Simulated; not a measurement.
**ClF5Mo: molecular dynamics**

Aim: follow the molecule's vibrations and see whether its bonds hold. The start is relaxed first. Runs: 150 steps of 2 fs under a Nosé-Hoover thermostat at 300 K; 150 steps of 2 fs at constant energy, with velocities drawn for 400 K.

All numbers below are computed with an electronic-structure code (RKS PBE-D4/def2-SVP).

## (1) The structure to begin with

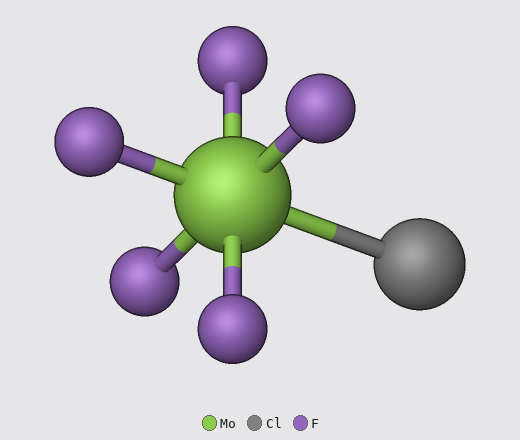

Start, viewed from a free direction; molybdenum green, chlorine grey, fluorine purple.

Coordinates:

```xyz
7

Mo    0.0000    0.0000    0.0000
Cl    0.0000    0.0000    2.3100
F     1.7700    0.0000    0.0000
F     0.0000    1.7700    0.0000
F    -1.7700    0.0000    0.0000
F     0.0000   -1.7700    0.0000
F     0.0000    0.0000   -1.7700
```

## (2) Relaxing the start

Input file input.yaml:

```yaml
crystal:
  periodic: [false, false, false]
  atoms:
    - { symbol: Mo, position_ang: [0.0, 0.0, 0.0] }
    - { symbol: Cl, position_ang: [0.0, 0.0, 2.31] }
    - { symbol: F, position_ang: [1.77, 0.0, 0.0] }
    - { symbol: F, position_ang: [0.0, 1.77, 0.0] }
    - { symbol: F, position_ang: [-1.77, 0.0, 0.0] }
    - { symbol: F, position_ang: [0.0, -1.77, 0.0] }
    - { symbol: F, position_ang: [0.0, 0.0, -1.77] }
basis:
  gaussian: { orbitals: def2-SVP }
hamiltonian:
  xc: pbe
  dispersion: d4
relax:
  f_tol: 0.02
  max_steps: 40
```

On the command line:

```console
$ dft run input.yaml --threads 2 --pin off --max-ram 3072MiB --backend cpu --events-out ev --progress --plain --runs-dir out
```

Log (excerpt; [...] marks lines left out):

```text
Warning: RAYON_NUM_THREADS=2 ignored (pool sized by the plan → 2); use --threads N
[...]
Functional definition: PBE
[...]
1238 factors; their error is unknown
[...]
mean field -27937.47547260 eV, -1026.6832869170 hartree, gradient 3.2e-5 eV, S^2 0.000000; 0 other end points of the search recorded, 0 dependent functions left out
[...]
reference -27937.47554591 eV, -1026.6832896112 hartree; 38, 38 occupied and 81, 81 virtual orbitals, 1238 factors
relax step   1: F+E_penalty+E_count = -27937.67836990 eV  Δ(F+E_penalty+E_count) = +0.000e0 eV  max|allowed force component| = 3.143e0 eV/Å  Δτ_max = 0.0000 Å  (33 SCF iters, accepted)
[...]
relax step   4: F+E_penalty+E_count = -27938.23724415 eV  Δ(F+E_penalty+E_count) = -5.228e-4 eV  max|allowed force component| = 2.362e-2 eV/Å  Δτ_max = 0.0045 Å  (32 SCF iters, accepted)
[...]
relax step   5: F+E_penalty+E_count = -27938.23725972 eV  Δ(F+E_penalty+E_count) = -1.557e-5 eV  max|allowed force component| = 1.603e-3 eV/Å  Δτ_max = 0.0007 Å  (27 SCF iters, accepted)
1238 factors; their error is unknown
[...]
mean field -27938.03911538 eV, -1026.7040004072 hartree, gradient 1.1e-5 eV, S^2 0.000000; 1 other end points of the search recorded, 0 dependent functions left out
[...]
reference -27938.03918970 eV, -1026.7040031384 hartree; 38, 38 occupied and 81, 81 virtual orbitals, 1238 factors
Total energy: -27938.23733404 eV, -1026.7112848084 hartree
Atom 0 at     0.000000     0.000000     0.038249 Å, force    -0.000000    -0.000000     0.000011 eV/Å
Atom 1 at    -0.000000     0.000000     2.323215 Å, force    -0.000000    -0.000000     0.001603 eV/Å
Atom 2 at     1.845793    -0.000000    -0.001918 Å, force    -0.001571     0.000000    -0.000389 eV/Å
Atom 3 at     0.000000     1.845793    -0.001918 Å, force     0.000000    -0.001571    -0.000389 eV/Å
Atom 4 at    -1.845793    -0.000000    -0.001918 Å, force     0.001571     0.000000    -0.000389 eV/Å
Atom 5 at    -0.000000    -1.845793    -0.001918 Å, force    -0.000000     0.001571    -0.000389 eV/Å
Atom 6 at     0.000000     0.000000    -1.813792 Å, force    -0.000000     0.000000    -0.000056 eV/Å
Dipole moment:     0.000000    -0.000000     0.187216 e Å
```

Run time: 17 s. Hardware: 2 threads of Arm Neoverse V1, shared host; peak memory 0.17 GiB.

Step by step:

| step | energy from step 1 (eV) | largest force component (eV/Å) |
| --- | --- | --- |
| 1 | 0.0000 | 3.1433 |
| 2 | -0.5285 | 1.1349 |
| 3 | -0.5584 | 0.1949 |
| 4 | -0.5589 | 0.0236 |
| 5 | -0.5589 | 0.0016 |

Step 1 is the start.

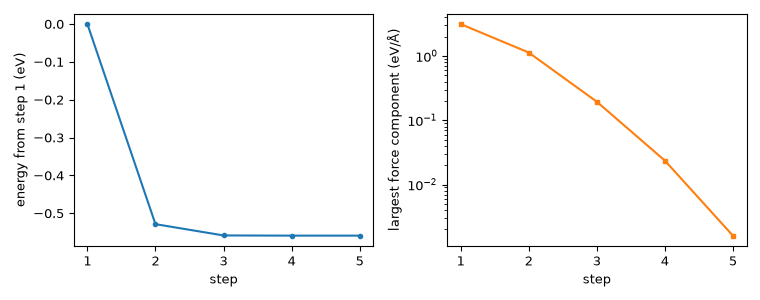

Energy and largest force along the relaxation.

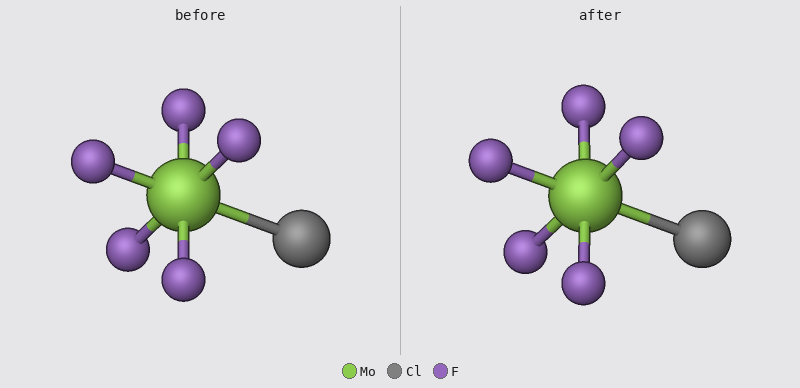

The structure before (left) and after (right), drawn at the same scale.

After: Bond lengths: Mo1–Cl2 2.285 Å, Mo1–F3 1.846 Å, Mo1–F4 1.846 Å, Mo1–F5 1.846 Å, Mo1–F6 1.846 Å, Mo1–F7 1.852 Å. Angles (14 of 15 angles, heavy atoms first): Cl2–Mo1–F3 91.2°, Cl2–Mo1–F4 91.2°, Cl2–Mo1–F5 91.2°, Cl2–Mo1–F6 91.2°, Cl2–Mo1–F7 180.0°, F3–Mo1–F4 90.0°, F3–Mo1–F5 177.5°, F3–Mo1–F6 90.0°, F3–Mo1–F7 88.8°, F4–Mo1–F5 90.0°, F4–Mo1–F6 177.5°, F4–Mo1–F7 88.8°, F5–Mo1–F6 90.0°, F5–Mo1–F7 88.8°.

## (3) Run 1

150 steps of 2 fs under a Nosé-Hoover thermostat at 300 K, from the relaxed start.

Input file input.yaml:

```yaml
crystal:
  periodic: [false, false, false]
  atoms:
    - { symbol: Mo, position_ang: [0.0, 0.0, 0.038249] }
    - { symbol: Cl, position_ang: [0.0, 0.0, 2.323215] }
    - { symbol: F, position_ang: [1.845793, 0.0, -0.001918] }
    - { symbol: F, position_ang: [0.0, 1.845793, -0.001918] }
    - { symbol: F, position_ang: [-1.845793, 0.0, -0.001918] }
    - { symbol: F, position_ang: [0.0, -1.845793, -0.001918] }
    - { symbol: F, position_ang: [0.0, 0.0, -1.813792] }
basis:
  gaussian: { orbitals: def2-SVP }
hamiltonian:
  xc: pbe
  dispersion: d4
md:
  timestep: 2.0
  n_steps: 150
  ensemble: nvt_nose_hoover
  temperature: 300.0
  initial_velocities: maxwell_boltzmann
  seed: 184162
```

On the command line:

```console
$ dft run input.yaml --threads 2 --pin off --max-ram 3072MiB --backend cpu --events-out ev --progress --plain --runs-dir out
```

Log (excerpt; [...] marks lines left out):

```text
Warning: RAYON_NUM_THREADS=2 ignored (pool sized by the plan → 2); use --threads N
[...]
[... 1 set-up line as earlier in the session ...]
[...]
1238 factors; their error is unknown
[...]
mean field -27938.03911538 eV, -1026.7040004071 hartree, gradient 4.5e-5 eV, S^2 0.000000; 0 other end points of the search recorded, 0 dependent functions left out
[...]
reference -27938.03918970 eV, -1026.7040031383 hartree; 38, 38 occupied and 81, 81 virtual orbitals, 1238 factors
md step     0: t =     0.00 fs  T =   300.0 K  F+E_penalty+E_count = -27938.23725971 eV  E_kin = 0.193890 eV  conserved = -27938.04336972 eV  (34 SCF iters)
[...]
md step    19: t =    38.00 fs  T =    52.6 K  F+E_penalty+E_count = -27938.07157300 eV  E_kin = 0.033992 eV  conserved = -27938.04170384 eV  (32 SCF iters, 3 dispersion substeps)
[...]
md step    38: t =    76.00 fs  T =   192.9 K  F+E_penalty+E_count = -27938.13690470 eV  E_kin = 0.124668 eV  conserved = -27938.04243881 eV  (33 SCF iters, 3 dispersion substeps)
[...]
md step    57: t =   114.00 fs  T =   232.4 K  F+E_penalty+E_count = -27938.12730022 eV  E_kin = 0.150178 eV  conserved = -27938.04259275 eV  (33 SCF iters, 3 dispersion substeps)
[...]
md step    74: t =   148.00 fs  T =   227.8 K  F+E_penalty+E_count = -27938.06649430 eV  E_kin = 0.147242 eV  conserved = -27938.04129610 eV  (33 SCF iters, 3 dispersion substeps)
md step    75: t =   150.00 fs  T =   190.3 K  F+E_penalty+E_count = -27938.03997814 eV  E_kin = 0.123022 eV  conserved = -27938.04079814 eV  (33 SCF iters, 3 dispersion substeps)
```

## (4) The log goes on: dynamics from the start

The log, continued (excerpt; [...] marks lines left out):

```text
md step    76: t =   152.00 fs  T =   178.5 K  F+E_penalty+E_count = -27938.03068067 eV  E_kin = 0.115367 eV  conserved = -27938.04070960 eV  (32 SCF iters, 3 dispersion substeps)
[...]
md step    94: t =   188.00 fs  T =   391.3 K  F+E_penalty+E_count = -27938.14129274 eV  E_kin = 0.252893 eV  conserved = -27938.04278966 eV  (33 SCF iters, 3 dispersion substeps)
[...]
md step   112: t =   224.00 fs  T =   140.2 K  F+E_penalty+E_count = -27937.95833304 eV  E_kin = 0.090615 eV  conserved = -27938.04068800 eV  (33 SCF iters, 3 dispersion substeps)
[...]
md step   130: t =   260.00 fs  T =   415.3 K  F+E_penalty+E_count = -27938.11738744 eV  E_kin = 0.268414 eV  conserved = -27938.04239865 eV  (33 SCF iters, 3 dispersion substeps)
[...]
md step   150: t =   300.00 fs  T =   338.0 K  F+E_penalty+E_count = -27938.04915332 eV  E_kin = 0.218461 eV  conserved = -27938.04146256 eV  (35 SCF iters, 3 dispersion substeps)
Total energy: -27938.04922764 eV, -1026.7043720259 hartree
Atom 0 at    -0.002296    -0.014626     0.057037 Å, force     0.288381     2.033446     0.791761 eV/Å
Atom 1 at     0.013066     0.022472     2.384434 Å, force    -0.028200    -0.018735    -0.676797 eV/Å
Atom 2 at     1.865929    -0.011156    -0.149408 Å, force    -0.809567    -0.034419     0.503840 eV/Å
Atom 3 at    -0.011820     1.857760     0.013501 Å, force    -0.002717    -0.623057     0.215858 eV/Å
Atom 4 at    -1.853079    -0.020005    -0.175237 Å, force     0.443397     0.024004     0.562669 eV/Å
Atom 5 at    -0.020085    -1.814429     0.028525 Å, force     0.039056    -1.354121     0.140184 eV/Å
Atom 6 at     0.006269     0.019763    -1.747963 Å, force     0.069651    -0.027118    -1.537515 eV/Å
Dipole moment:    -0.011641    -0.095063     0.197791 e Å
```

Run time: 7.3 min. Hardware: 2 threads of Arm Neoverse V1, shared host; peak memory 0.17 GiB.

## (5) What the atoms did

One step in 8; energies are changes from step 0:

| time (fs) | T (K) | potential energy change (meV/atom) | conserved energy change (meV/atom) |
| --- | --- | --- | --- |
| 0.0 | 300 | 0.0 | 0.00 |
| 16.0 | 140 | 15.1 | 0.18 |
| 32.0 | 69 | 22.0 | 0.21 |
| 48.0 | 202 | 10.3 | 0.04 |
| 64.0 | 171 | 14.6 | 0.16 |
| 80.0 | 136 | 20.2 | 0.21 |
| 96.0 | 165 | 19.3 | 0.10 |
| 112.0 | 208 | 17.5 | 0.12 |
| 128.0 | 235 | 18.8 | 0.27 |
| 144.0 | 329 | 14.2 | 0.13 |
| 160.0 | 292 | 19.8 | 0.08 |
| 176.0 | 168 | 33.0 | 0.35 |
| 192.0 | 309 | 21.9 | 0.18 |
| 208.0 | 394 | 15.1 | 0.02 |
| 224.0 | 140 | 39.8 | 0.38 |
| 240.0 | 284 | 27.7 | 0.23 |
| 256.0 | 436 | 14.7 | 0.06 |
| 272.0 | 242 | 34.1 | 0.34 |
| 288.0 | 294 | 30.2 | 0.26 |
| 300.0 | 338 | 26.9 | 0.27 |

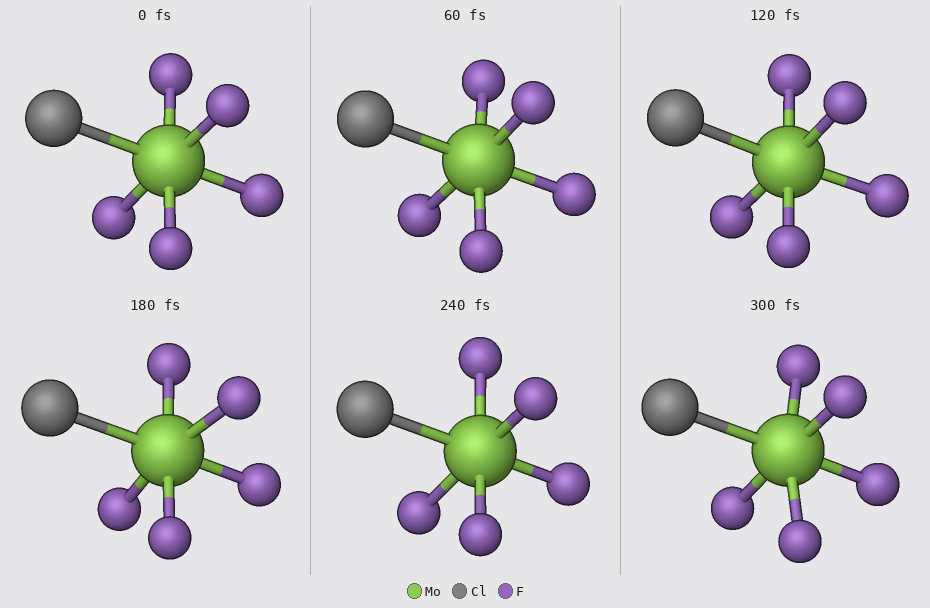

The system at six times, viewed from a free direction. Sticks join atoms within a bonding distance in each frame.

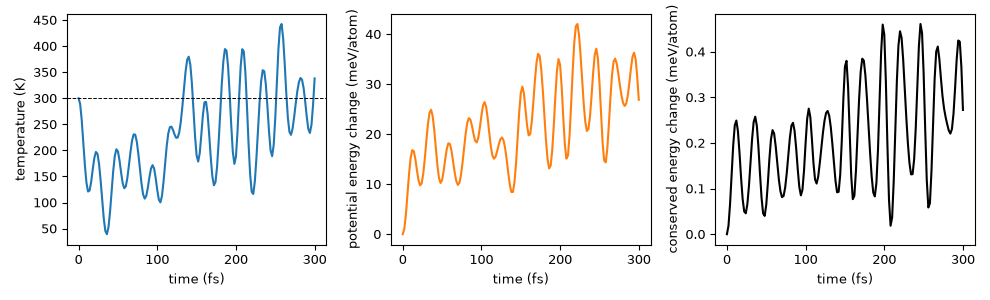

Time series of the run, each on its own scale. The dashed line is the set temperature.

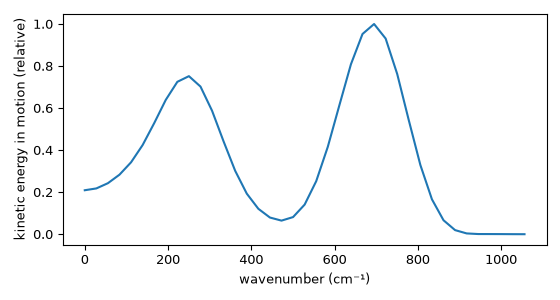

Power spectrum of the mass-weighted velocities; a run of 300 fs resolves no finer than about 220 cm⁻¹.

Maxima of the velocity power spectrum (cm⁻¹, relative height; resolution about 220 cm⁻¹): 250 (75), 690 (100).

## (6) Positions and forces

Positions (Å) and forces (eV/Å):

```xyz
7
time_fs=38.0 T=53 dE=0.1657
Mo   -0.001   -0.004    0.060    0.190   -1.974   -0.473
Cl   -0.023   -0.023    2.367    0.010   -0.028   -0.495
F     1.867    0.087   -0.133   -0.859   -0.218    0.402
F     0.025    1.792    0.003    0.038    1.500    0.149
F    -1.861    0.112   -0.114    0.669   -0.303    0.429
F     0.050   -1.894    0.021   -0.101    1.149    0.122
F    -0.037   -0.035   -1.790    0.052   -0.126   -0.134
7
time_fs=76.0 T=193 dE=0.1004
Mo    0.002    0.025    0.029    0.280   -1.962   -0.261
Cl   -0.040   -0.054    2.289    0.080    0.043    0.410
F     1.849    0.066   -0.070   -0.116   -0.044    0.009
F     0.054    1.852    0.098   -0.085    0.418   -0.243
F    -1.839    0.065   -0.011   -0.104    0.031   -0.126
F     0.050   -1.879    0.104   -0.055    1.306   -0.204
F    -0.047   -0.132   -1.830    0.000    0.207    0.415
7
time_fs=112.0 T=208 dE=0.1224
Mo    0.008    0.022    0.008   -0.181    0.927    0.509
Cl   -0.032   -0.063    2.313    0.086    0.196   -0.045
F     1.824    0.016    0.011    0.947    0.113   -0.183
F     0.032    1.896    0.061   -0.024   -0.766   -0.263
F    -1.810    0.018    0.042   -0.920    0.128   -0.212
F     0.028   -1.797    0.086    0.012   -0.868   -0.215
F    -0.055   -0.125   -1.850    0.081    0.271    0.408
7
time_fs=150.0 T=190 dE=0.1973
Mo    0.003   -0.025    0.065   -0.346    3.599   -0.081
Cl    0.007   -0.006    2.332   -0.046    0.061    0.184
F     1.862    0.014    0.007   -0.362   -0.063    0.116
F    -0.008    1.848   -0.134    0.057   -0.650    0.589
F    -1.869    0.027   -0.017    0.640   -0.146    0.273
F     0.003   -1.789   -0.071   -0.021   -2.514   -0.050
F    -0.014    0.038   -1.758    0.077   -0.287   -1.031
7
time_fs=188.0 T=391 dE=0.0960
Mo   -0.010   -0.026    0.040   -0.113    0.693    0.617
Cl    0.038    0.078    2.366   -0.075   -0.246   -0.656
F     1.853   -0.018    0.057   -0.508   -0.105    0.042
F    -0.027    1.843   -0.045   -0.049   -0.655    0.084
F    -1.883   -0.030    0.044    0.825   -0.023   -0.008
F    -0.036   -1.866   -0.174    0.023    0.290    0.391
F     0.073    0.055   -1.790   -0.104    0.047   -0.470
7
time_fs=224.0 T=140 dE=0.2789
Mo   -0.007    0.019    0.016    0.236   -2.861   -0.782
Cl    0.043    0.082    2.278   -0.056   -0.260    0.590
F     1.809   -0.109    0.117    0.681    0.065   -0.305
F    -0.070    1.831    0.096    0.009    0.901   -0.550
F    -1.818   -0.103    0.100   -0.851    0.113   -0.287
F    -0.064   -1.917   -0.053    0.139    1.861    0.064
F     0.099    0.049   -1.883   -0.158    0.181    1.270
7
time_fs=262.0 T=365 dE=0.1540
Mo    0.001    0.018    0.043    0.363   -2.592   -0.777
Cl    0.029    0.016    2.317    0.000    0.261    0.137
F     1.855   -0.135   -0.008   -0.385    0.275    0.011
F    -0.089    1.804   -0.041    0.078    1.833    0.351
F    -1.840   -0.083   -0.029   -0.020    0.041   -0.010
F    -0.042   -1.859    0.076   -0.013    0.655   -0.331
F     0.055    0.150   -1.833   -0.023   -0.472    0.618
7
time_fs=300.0 T=338 dE=0.1881
Mo   -0.002   -0.015    0.057    0.288    2.033    0.792
Cl    0.013    0.022    2.384   -0.028   -0.019   -0.677
F     1.866   -0.011   -0.149   -0.810   -0.034    0.504
F    -0.012    1.858    0.013   -0.003   -0.623    0.216
F    -1.853   -0.020   -0.175    0.443    0.024    0.563
F    -0.020   -1.814    0.029    0.039   -1.354    0.140
F     0.006    0.020   -1.748    0.070   -0.027   -1.538
```

On run 1: Against a set 300 K the second half averages 272 K with a spread of 79 K. The conserved energy strays from its start by at most 0.46 meV/atom, 2.2 % of the mean kinetic energy, fair for a step of 2 fs. The bonds all hold.

## (7) Run 2

150 steps of 2 fs at constant energy, with velocities drawn for 400 K, starting from the last frame of an earlier run, with new velocities.

Input file input.yaml:

```yaml
crystal:
  periodic: [false, false, false]
  atoms:
    - { symbol: Mo, position_ang: [-0.002296, -0.014626, 0.057037] }
    - { symbol: Cl, position_ang: [0.013066, 0.022472, 2.384434] }
    - { symbol: F, position_ang: [1.865929, -0.011156, -0.149408] }
    - { symbol: F, position_ang: [-0.01182, 1.85776, 0.013501] }
    - { symbol: F, position_ang: [-1.853079, -0.020005, -0.175237] }
    - { symbol: F, position_ang: [-0.020085, -1.814429, 0.028525] }
    - { symbol: F, position_ang: [0.006269, 0.019763, -1.747963] }
basis:
  gaussian: { orbitals: def2-SVP }
hamiltonian:
  xc: pbe
  dispersion: d4
md:
  timestep: 2.0
  n_steps: 150
  ensemble: nve
  temperature: 400.0
  initial_velocities: maxwell_boltzmann
  seed: 289813
```

On the command line:

```console
$ dft run input.yaml --threads 2 --pin off --max-ram 3072MiB --backend cpu --events-out ev --progress --plain --runs-dir out
```

Log (excerpt; [...] marks lines left out):

```text
Warning: RAYON_NUM_THREADS=2 ignored (pool sized by the plan → 2); use --threads N
[...]
[... 1 set-up line as earlier in the session ...]
[...]
1238 factors; their error is unknown
[...]
mean field -27937.85295966 eV, -1026.6971593105 hartree, gradient 3.6e-5 eV, S^2 0.000000; 0 other end points of the search recorded, 0 dependent functions left out
[...]
reference -27937.85303398 eV, -1026.6971620418 hartree; 38, 38 occupied and 81, 81 virtual orbitals, 1238 factors
md step     0: t =     0.00 fs  T =   400.0 K  F+E_penalty+E_count = -27938.04915292 eV  E_kin = 0.258520 eV  conserved = -27937.79063292 eV  (34 SCF iters)
[...]
md step    19: t =    38.00 fs  T =   302.9 K  F+E_penalty+E_count = -27937.98496003 eV  E_kin = 0.195770 eV  conserved = -27937.78919002 eV  (33 SCF iters, 3 dispersion substeps)
[...]
md step    38: t =    76.00 fs  T =   459.1 K  F+E_penalty+E_count = -27938.08793013 eV  E_kin = 0.296686 eV  conserved = -27937.79124382 eV  (33 SCF iters, 3 dispersion substeps)
[...]
md step    57: t =   114.00 fs  T =   258.4 K  F+E_penalty+E_count = -27937.95656137 eV  E_kin = 0.167025 eV  conserved = -27937.78953681 eV  (33 SCF iters, 3 dispersion substeps)
[...]
md step    74: t =   148.00 fs  T =   373.0 K  F+E_penalty+E_count = -27938.03064876 eV  E_kin = 0.241080 eV  conserved = -27937.78956879 eV  (33 SCF iters, 3 dispersion substeps)
md step    75: t =   150.00 fs  T =   349.6 K  F+E_penalty+E_count = -27938.01524331 eV  E_kin = 0.225941 eV  conserved = -27937.78930276 eV  (34 SCF iters, 3 dispersion substeps)
```

## (8) More of the same log: dynamics from the last frame of an earlier run

Output, continued (excerpt; [...] marks lines left out):

```text
md step    76: t =   152.00 fs  T =   339.7 K  F+E_penalty+E_count = -27938.00887842 eV  E_kin = 0.219531 eV  conserved = -27937.78934723 eV  (33 SCF iters, 3 dispersion substeps)
[...]
md step    94: t =   188.00 fs  T =   357.5 K  F+E_penalty+E_count = -27938.02196807 eV  E_kin = 0.231029 eV  conserved = -27937.79093876 eV  (32 SCF iters, 3 dispersion substeps)
[...]
md step   112: t =   224.00 fs  T =   360.4 K  F+E_penalty+E_count = -27938.02267938 eV  E_kin = 0.232936 eV  conserved = -27937.78974371 eV  (33 SCF iters, 3 dispersion substeps)
[...]
md step   130: t =   260.00 fs  T =   278.9 K  F+E_penalty+E_count = -27937.97005849 eV  E_kin = 0.180260 eV  conserved = -27937.78979802 eV  (33 SCF iters, 3 dispersion substeps)
[...]
md step   150: t =   300.00 fs  T =   442.4 K  F+E_penalty+E_count = -27938.07643145 eV  E_kin = 0.285945 eV  conserved = -27937.79048606 eV  (36 SCF iters, 3 dispersion substeps)
Total energy: -27938.07650581 eV, -1026.7053744802 hartree
Atom 0 at     0.013050     0.014323     0.017560 Å, force    -2.604150    -2.096220     0.053483 eV/Å
Atom 1 at     0.020564     0.029843     2.307945 Å, force    -0.069017    -0.029664     0.020014 eV/Å
Atom 2 at     1.811715    -0.045649     0.065486 Å, force     1.282945    -0.020650    -0.247375 eV/Å
Atom 3 at    -0.002348     1.839185     0.031284 Å, force    -0.029352     0.483689    -0.198599 eV/Å
Atom 4 at    -1.884725    -0.056024     0.052319 Å, force     1.263833     0.177814    -0.169527 eV/Å
Atom 5 at    -0.031109    -1.895967     0.018142 Å, force     0.119283     1.482634    -0.138534 eV/Å
Atom 6 at     0.002185     0.030428    -1.855715 Å, force     0.036458     0.002398     0.680537 eV/Å
Dipole moment:     0.127337     0.120224     0.133890 e Å
```

Run time: 7.4 min. Hardware: 2 threads of Arm Neoverse V1, shared host; peak memory 0.17 GiB.

(Continued in part 2 of 2.)
